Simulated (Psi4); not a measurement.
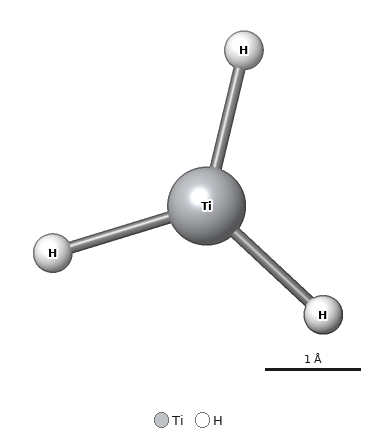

Figure 1. The structure as given in the input (ball-and-stick view, seen on its broad side). Sticks mark near contacts. Bond lengths as drawn: H–Ti 1.70 Å.

Run report: TiH3, field calculation

TiH3, multiplicity 2, SMILES [H][Ti]([H])[H], computed with MP3/aug-cc-pV(D+d)Z, UHF, in an applied electric field (Psi4 1.11).

The geometry comes from this level: GFN2-xTB.

**Input file (calc.dat)**
```
memory 1600 mb

molecule {
  0 2
  Ti    -0.000130     0.000070     0.000140
  H      1.694600    -0.027980     0.012960
  H     -0.823130     1.481870    -0.017560
  H     -0.871350    -1.453960     0.004460
  symmetry c1
  no_reorient
  no_com
}

set globals {
  reference uhf
  scf_type pk
  freeze_core true
  mp_type conv
  perturb_h true
  perturb_with dipole
  perturb_dipole [-0.0, -0.0, -0.005]
}

E, wfn = energy('mp3/aug-cc-pV(D+d)Z', return_wfn=True)
```

Machine: 1 thread of Intel Xeon (Granite Rapids), 12 GiB of memory available, shared host.

Run as:
```bash
psi4 calc.dat calc.out -n 1
```

**Log**
```
Psi4 1.11 release

   => Loading Basis Set <=

    Name: AUG-CC-PV(D+D)Z
    Role: ORBITAL
    Keyword: BASIS

         ---------------------------------------------------------
                                   SCF
                              UHF Reference
                        1 Threads,   1525 MiB Core
         ---------------------------------------------------------

  ==> Geometry <==

    Molecular point group: c1
    Full point group: C1

    Geometry (in Angstrom), charge = 0, multiplicity = 2:

       Center              X                  Y                   Z               Mass
    ------------   -----------------  -----------------  -----------------  -----------------
         TI          -0.000130000000     0.000070000000     0.000140000000    47.947941980000
         H            1.694600000000    -0.027980000000     0.012960000000     1.007825032230
         H           -0.823130000000     1.481870000000    -0.017560000000     1.007825032230
         H           -0.871350000000    -1.453960000000     0.004460000000     1.007825032230

  Running in c1 symmetry.

  Rotational constants: A =      3.88218  B =      3.87993  C =      1.94053 [cm^-1]
  Rotational constants: A = 116384.87032  B = 116317.48162  C =  58175.59606 [MHz]
  Nuclear repulsion =   21.145104107085889

  Charge       = 0
  Multiplicity = 2
  Electrons    = 25
  Nalpha       = 13
  Nbeta        = 12

  ==> Algorithm <==

  SCF Algorithm Type is PK.
  DIIS enabled.
  MOM disabled.
  Fractional occupation disabled.
  Guess Type is SAD.
  Energy threshold   = 1.00e-08
  Density threshold  = 1.00e-08
  Integral threshold = 1.00e-12

  ==> Primary Basis <==

  Basis Set: AUG-CC-PV(D+D)Z
    Blend: AUG-CC-PV(D+D)Z
    Number of shells: 34
    Number of basis functions: 86
    Number of Cartesian functions: 96
    Spherical Harmonics?: true
    Max angular momentum: 3

  ==> Integral Setup <==

  Using in-core PK algorithm.
   Calculation information:
      Number of atoms:                   4
      Number of AO shells:              34
      Number of primitives:            199
      Number of atomic orbitals:        96
      Number of basis functions:        86

      Integral cutoff                 1.00e-12
      Number of threads:                 1

  Performing in-core PK
  Using 13998822 doubles for integral storage.
  We computed 177310 shell quartets total.
  Whereas there are 177310 unique shell quartets.

  ==> DiskJK: Disk-Based J/K Matrices <==

    J tasked:                  Yes
    K tasked:                  Yes
    wK tasked:                  No
    Memory [MiB]:             1144
    Schwarz Cutoff:          1E-12

  Perturbing V by -0.005000 mu(z).
  Minimum eigenvalue in the overlap matrix is 8.7462850225E-05.
  Reciprocal condition number of the overlap matrix is 1.3563478830E-05.
    Using symmetric orthogonalization.

  ==> Pre-Iterations <==

  SCF Guess: Superposition of Atomic Densities via on-the-fly atomic UHF (no occupation information).

   -------------------------
    Irrep   Nso     Nmo
   -------------------------
     A         86      86
   -------------------------
    Total      86      86
   -------------------------

  ==> Iterations <==

                        Total Energy        Delta E     RMS |[F,P]|

   @UHF iter SAD:  -849.21361488398531   -8.49214e+02   0.00000e+00
   @UHF iter   1:  -850.03221408135778   -8.18599e-01   2.80960e-03 ADIIS/DIIS
   @UHF iter   2:  -850.07238279753619   -4.01687e-02   1.40353e-03 ADIIS/DIIS
   @UHF iter   3:  -850.08147121334582   -9.08842e-03   4.21399e-04 ADIIS/DIIS
   @UHF iter   4:  -850.08368942825007   -2.21821e-03   1.48807e-04 ADIIS/DIIS
   @UHF iter   5:  -850.08410790750111   -4.18479e-04   6.53477e-05 DIIS
   @UHF iter   6:  -850.08422796266871   -1.20055e-04   4.87408e-05 DIIS
   @UHF iter   7:  -850.08434148062156   -1.13518e-04   3.38912e-05 DIIS
   @UHF iter   8:  -850.08441576566804   -7.42850e-05   2.10222e-05 DIIS
   @UHF iter   9:  -850.08444290288389   -2.71372e-05   1.41813e-05 DIIS
[... 57 lines of further cycles ...]
   @UHF iter  67:  -850.08447116025638   -4.79542e-09   2.94946e-07 DIIS
   @UHF iter  68:  -850.08447117173478   -1.14784e-08   3.70709e-07 DIIS
   @UHF iter  69:  -850.08447117492108   -3.18630e-09   1.52327e-07 DIIS
   @UHF iter  70:  -850.08447118776360   -1.28425e-08   5.93660e-07 DIIS
   @UHF iter  71:  -850.08447118751792    2.45677e-10   2.91320e-08 DIIS
   @UHF iter  72:  -850.08447119481514   -7.29722e-09   1.00728e-07 DIIS
   @UHF iter  73:  -850.08447119685547   -2.04034e-09   6.86717e-08 DIIS
   @UHF iter  74:  -850.08447119857988   -1.72440e-09   2.09650e-08 DIIS
   @UHF iter  75:  -850.08447119922164   -6.41762e-10   1.61549e-08 DIIS
   @UHF iter  76:  -850.08447119946686   -2.45223e-10   3.61653e-09 DIIS
  Energy and wave function converged.

  ==> Post-Iterations <==

   @Spin Contamination Metric:   1.260500128E-02
   @S^2 Expected:                7.500000000E-01
   @S^2 Observed:                7.626050013E-01
   @S   Expected:                5.000000000E-01
   @S   Observed:                5.000000000E-01

    Orbital Energies [Eh]
    ---------------------

    Alpha Occupied:

       1A   -183.383604     2A    -21.555519     3A    -17.924103
       4A    -17.923535     5A    -17.922177     6A     -2.992571
       7A     -1.936446     8A     -1.929902     9A     -1.886941
      10A     -0.496289    11A     -0.456695    12A     -0.415299
      13A     -0.410122

    Alpha Virtual:

      14A     -0.018588    15A      0.011183    16A      0.011369
      17A      0.033841    18A      0.035930    19A      0.047466
      20A      0.048418    21A      0.050007    22A      0.061216
      23A      0.063901    24A      0.067272    25A      0.071284
      26A      0.086070    27A      0.086842    28A      0.123582
      29A      0.125841    30A      0.126726    31A      0.145313
      32A      0.172934    33A      0.177525    34A      0.190121
      35A      0.213926    36A      0.214183    37A      0.226738
      38A      0.235753    39A      0.236541    40A      0.295355
      41A      0.305522    42A      0.312841    43A      0.324726
      44A      0.325078    45A      0.332766    46A      0.333735
      47A      0.472115    48A      0.493616    49A      0.493798
      50A      0.506441    51A      0.525969    52A      0.530785
      53A      0.531055    54A      0.578644    55A      0.600413
      56A      0.634051    57A      0.659331    58A      0.660453
      59A      0.943508    60A      0.978147    61A      1.011089
      62A      1.014246    63A      1.040228    64A      1.040510
      65A      1.123835    66A      1.318231    67A      1.322184
      68A      1.325422    69A      1.332338    70A      1.345330
      71A      1.379204    72A      1.385771    73A      1.497991
      74A      1.526165    75A      1.702205    76A      1.783448
      77A      1.784389    78A      2.000802    79A      2.006099
      80A      2.086931    81A      2.092306    82A      2.112655
      83A      2.362048    84A      2.646317    85A      2.647592
      86A      2.956268

    Beta Occupied:

       1A   -183.383523     2A    -21.536280     3A    -17.918628
       4A    -17.897862     5A    -17.895392     6A     -2.921701
       7A     -1.866275     8A     -1.818080     9A     -1.805345
      10A     -0.459318    11A     -0.414379    12A     -0.405902

    Beta Virtual:

      13A     -0.018256    14A      0.011724    15A      0.011934
      16A      0.036004    17A      0.041500    18A      0.049421
      19A      0.049559    20A      0.052567    21A      0.063853
      22A      0.065406    23A      0.078508    24A      0.079491
      25A      0.089133    26A      0.100598    27A      0.123575
      28A      0.124047    29A      0.125762    30A      0.128160
      31A      0.149399    32A      0.188020    33A      0.190868
      34A      0.219235    35A      0.221835    36A      0.235616
      37A      0.237850    38A      0.240279    39A      0.245087
      40A      0.294723    41A      0.305585    42A      0.313347
      43A      0.326039    44A      0.326242    45A      0.334883
      46A      0.338346    47A      0.477147    48A      0.498964
      49A      0.500550    50A      0.527288    51A      0.532215
      52A      0.532663    53A      0.543195    54A      0.581047
      55A      0.601211    56A      0.633225    57A      0.660737
      58A      0.664735    59A      0.980420    60A      1.022204
      61A      1.024397    62A      1.039082    63A      1.045189
      64A      1.051124    65A      1.127989    66A      1.332357
      67A      1.337914    68A      1.353742    69A      1.373333
      70A      1.382647    71A      1.389985    72A      1.407571
      73A      1.508877    74A      1.535098    75A      1.707616
      76A      1.786426    77A      1.798850    78A      2.000694
      79A      2.003183    80A      2.090430    81A      2.094218
      82A      2.114913    83A      2.362362    84A      2.652204
      85A      2.657626    86A      2.963858

    Final Occupation by Irrep:
              A
    DOCC [    12 ]
    SOCC [     1 ]
    NA   [    13 ]
    NB   [    12 ]

  @UHF Final Energy:  -850.08447119946686

   => Energetics <=

    Nuclear Repulsion Energy =             21.1451041070858885
    One-Electron Energy =               -1204.9032654120146617
    Two-Electron Energy =                 333.6736901054618443
    Total Energy =                       -850.0844711994668614

  UHF NO Occupations:
  HONO-2 :   11  A 1.9976394
  HONO-1 :   12  A 1.9971230
  HONO-0 :   13  A 1.0000000
  LUNO+0 :   14  A 0.0028770
  LUNO+1 :   15  A 0.0023606
  LUNO+2 :   16  A 0.0004939
  LUNO+3 :   17  A 0.0002891

Computation Completed

Properties will be evaluated at   0.000000,   0.000000,   0.000000 [a0]

Properties computed using the SCF density matrix

 Multipole Moments:

 ------------------------------------------------------------------------------------
     Multipole            Electronic (a.u.)      Nuclear  (a.u.)        Total (a.u.)
 ------------------------------------------------------------------------------------

 L = 1.  Multiply by 2.5417464519 to convert [e a0] to [Debye]
 Dipole X            :          0.0488749           -0.0051778            0.0436970
 Dipole Y            :         -0.0809233            0.0027779           -0.0781454
 Dipole Z            :          0.1543085            0.0055558            0.1598643
 Magnitude           :                                                    0.1832286

 ------------------------------------------------------------------------------------

	total time  =         47 seconds =       0.78 minutes
 MINTS: Wrapper to libmints.

   Calculation information:
      Number of threads:                 1
      Number of atoms:                   4
      Number of AO shells:              34
      Number of SO shells:              34
      Number of primitives:            199
      Number of atomic orbitals:        96
      Number of basis functions:        86

      Number of irreps:                  1
      Integral cutoff                 1.00e-12
      Number of functions per irrep: [  86 ]

 OEINTS: Overlap, kinetic, potential, dipole, and quadrupole integrals
         stored in file 35.

      Computing two-electron integrals...done
      Computed 5592603 non-zero two-electron integrals.
        Stored in file 33.

  Module OCC Options:
  ----------------------------------------------------------------------------
  ACTIVE                        => (empty)
  BASIS_RELATIVISTIC            => (empty)
  BENCH                         => (empty)
  CACHELEVEL                    => (empty)
  CCL_ENERGY                    => (empty)
  CC_MAXITER                    => (empty)
  CC_TYPE                       => (empty)
  CEPA_OS_SCALE                 => (empty)
  CEPA_SOS_SCALE                => (empty)
  CEPA_SS_SCALE                 => (empty)
  CEPA_TYPE                     => (empty)
  CI_TYPE                       => (empty)
  CUBEPROP_BASIS_FUNCTIONS      => (empty)
  CUBEPROP_FILEPATH             => (empty)
  CUBEPROP_ISOCONTOUR_THRESHOLD => (empty)
  CUBEPROP_ORBITALS             => (empty)
  CUBEPROP_TASKS                => (empty)
  CUBIC_BASIS_TOLERANCE         => (empty)
  CUBIC_BLOCK_MAX_POINTS        => (empty)
  CUBIC_GRID_OVERAGE            => (empty)
  CUBIC_GRID_SPACING            => (empty)
  CUTOFF                        => (empty)
  DDX                           => (empty)
  DEBUG                         => (empty)
  DERTYPE                       => (empty)
  DF_BASIS_CC                   => (empty)
  DIE_IF_NOT_CONVERGED          => (empty)
  DIIS_MAX_VECS                 => (empty)
  DIIS_MIN_VECS                 => (empty)
  DKH_ORDER                     => (empty)
  DOCC                          => (empty)
  DO_DIIS                       => (empty)
  DO_LEVEL_SHIFT                => (empty)
  DO_SCS                        => (empty)
  DO_SOS                        => (empty)
  E3_SCALE                      => (empty)
  EA_POLES                      => (empty)
  EKT_EA                        => (empty)
  EKT_IP                        => (empty)
  EP_EA_POLES                   => (empty)
  EP_IP_POLES                   => (empty)
  EP_MAXITER                    => (empty)
  EXTERNAL_POTENTIAL_SYMMETRY   => (empty)
  E_CONVERGENCE                 => 1e-06           !
  FREEZE_CORE                   => TRUE            !
  FREEZE_CORE_POLICY            => (empty)
  FROZEN_DOCC                   => (empty)
  FROZEN_UOCC                   => (empty)
  INTEGRAL_PACKAGE              => (empty)
  IP_POLES                      => (empty)
  LEVEL_SHIFT                   => (empty)
  LITERAL_CFOUR                 => (empty)
  LS_THC_BASIS_TOLERANCE        => (empty)
  LS_THC_DF                     => (empty)
  LS_THC_PRUNING_SCHEME         => (empty)
  LS_THC_RADIAL_POINTS          => (empty)
  LS_THC_SPHERICAL_POINTS       => (empty)
  LS_THC_S_EPSILON              => (empty)
  LS_THC_WEIGHTS_TOLERANCE      => (empty)
  MAT_NUM_COLUMN_PRINT          => (empty)
  MAX_MOGRAD_CONVERGENCE        => (empty)
  MAX_RADIAL_MOMENT             => (empty)
  MBIS_D_CONVERGENCE            => (empty)
  MBIS_MAXITER                  => (empty)
  MBIS_PRUNING_SCHEME           => (empty)
  MBIS_RADIAL_POINTS            => (empty)
  MBIS_SPHERICAL_POINTS         => (empty)
  MOGRAD_DAMPING                => (empty)
  MOLDEN_WITH_VIRTUAL           => (empty)
  MO_MAXITER                    => (empty)
  MO_READ                       => (empty)
  MO_STEP_MAX                   => (empty)
  MO_WRITE                      => (empty)
  MP2_OS_SCALE                  => (empty)
  MP2_SOS_SCALE                 => (empty)
  MP2_SOS_SCALE2                => (empty)
  MP2_SS_SCALE                  => (empty)
  MP2_TYPE                      => (empty)
  MP_TYPE                       => CONV            !
  NAT_ORBS                      => (empty)
  NUM_FROZEN_DOCC               => (empty)
  NUM_FROZEN_UOCC               => (empty)
  NUM_GPUS                      => (empty)
  OCC_ORBS_PRINT                => (empty)
  OEPROP                        => (empty)
  OPT_METHOD                    => (empty)
  ORBITAL_OPTIMIZER_PACKAGE     => (empty)
  ORB_OPT                       => FALSE           !
  ORB_RESP_SOLVER               => (empty)
  ORTH_TYPE                     => (empty)
  OS_SCALE                      => (empty)
  PARENT_SYMMETRY               => (empty)
  PCG_BETA_TYPE                 => (empty)
  PCG_CONVERGENCE               => (empty)
  PCG_MAXITER                   => (empty)
  PCM                           => (empty)
  PE                            => (empty)
  PRINT                         => (empty)
  PRINT_NOONS                   => (empty)
  PROPERTIES                    => (empty)
  PROPERTIES_ORIGIN             => (empty)
  PUREAM                        => (empty)
  QC_MODULE                     => (empty)
  RAS1                          => (empty)
  RAS2                          => (empty)
  RAS3                          => (empty)
  RAS4                          => (empty)
  RELATIVISTIC                  => (empty)
  RELAXED                       => (empty)
  REMP_A                        => (empty)
  RESTRICTED_DOCC               => (empty)
  RESTRICTED_UOCC               => (empty)
  RMS_MOGRAD_CONVERGENCE        => (empty)
  R_CONVERGENCE                 => (empty)
  SCF_TYPE                      => PK              !
  SCREENING                     => (empty)
  SCS_TYPE                      => (empty)
  SOCC                          => (empty)
  SOS_TYPE                      => (empty)
  SPIN_SCALE_TYPE               => NONE            !
  SS_SCALE                      => (empty)
  SYMMETRIZE                    => (empty)
  TPDM_ABCD_TYPE                => (empty)
  WFN                           => (empty)
  WFN_TYPE                      => OMP3            !
  WRITER_FILE_LABEL             => (empty)
  ZORA_BASIS_TOLERANCE          => (empty)
  ZORA_NR_DEBUG                 => (empty)
  ZORA_PRUNING_SCHEME           => (empty)
  ZORA_RADIAL_POINTS            => (empty)
  ZORA_SPHERICAL_POINTS         => (empty)

 ==============================================================================
 ==============================================================================
 ==============================================================================

                             MP3

 ==============================================================================
 ==============================================================================
 ==============================================================================

	MO spaces per irreps...

	IRREP   FC   AOCC  BOCC  AVIR    BVIR  FV
	==========================================
	   A     9     4     3    73     74     0
	==========================================

	Computing MP2 energy using SCF MOs (Canonical MP2)...
	==============================================================================
	Nuclear Repulsion Energy (a.u.)    :    21.14510410708589
	SCF Energy (a.u.)                  :  -850.08447119946686
	REF Energy (a.u.)                  :  -850.08447119946686
	Alpha-Alpha Contribution (a.u.)    :    -0.00994500357585
	Alpha-Beta Contribution (a.u.)     :    -0.08796249609838
	Beta-Beta Contribution (a.u.)      :    -0.00245572526192
	Scaled_SS Correlation Energy (a.u.):    -0.00413357627926
	Scaled_OS Correlation Energy (a.u.):    -0.10555499531806
	SCS-MP2 Total Energy (a.u.)        :  -850.19415977106416
	SOS-MP2 Total Energy (a.u.)        :  -850.19882244439475
	SCSN-MP2 Total Energy (a.u.)       :  -850.10629648222130
	SCS-MP2-VDW Total Energy (a.u.)    :  -850.20326355889165
	SOS-PI-MP2 Total Energy (a.u.)     :  -850.20761869400462
	MP2 Correlation Energy (a.u.)      :    -0.10036322493616
	MP2 Total Energy (a.u.)            :  -850.18483442440299
	==============================================================================

	Computing MP3 energy using SCF MOs (Canonical MP3)...
	==============================================================================
	Nuclear Repulsion Energy (a.u.)    :    21.14510410708589
	SCF Energy (a.u.)                  :  -850.08447119946686
	REF Energy (a.u.)                  :  -850.08447119946686
	Alpha-Alpha Contribution (a.u.)    :    -0.01158278277583
	Alpha-Beta Contribution (a.u.)     :    -0.10636382491177
	Beta-Beta Contribution (a.u.)      :    -0.00257983078494
	MP2.5 Correlation Energy (a.u.)    :    -0.11044483170434
	MP2.5 Total Energy (a.u.)          :  -850.19491603117126
	SCS-MP3 Total Energy (a.u.)        :  -850.19920057444824
	3rd Order Energy (a.u.)            :    -0.02016321353642
	MP3 Correlation Energy (a.u.)      :    -0.12052643847253
	MP3 Total Energy (a.u.)            :  -850.20499763793941
	==============================================================================

	total time  =          8 seconds =       0.13 minutes

    Psi4 run time: 0:01:17.49
```

**Key numbers**

```tsv
quantity	value
outcome	converged
total energy	−850.204998 hartree
SCF energy	−850.084471 hartree
MP2 energy	−850.184834 hartree
correlation energy	−0.120526 hartree
basis functions	86
⟨S²⟩	0.763
wall time	79 s
peak memory	1.3 GiB
```
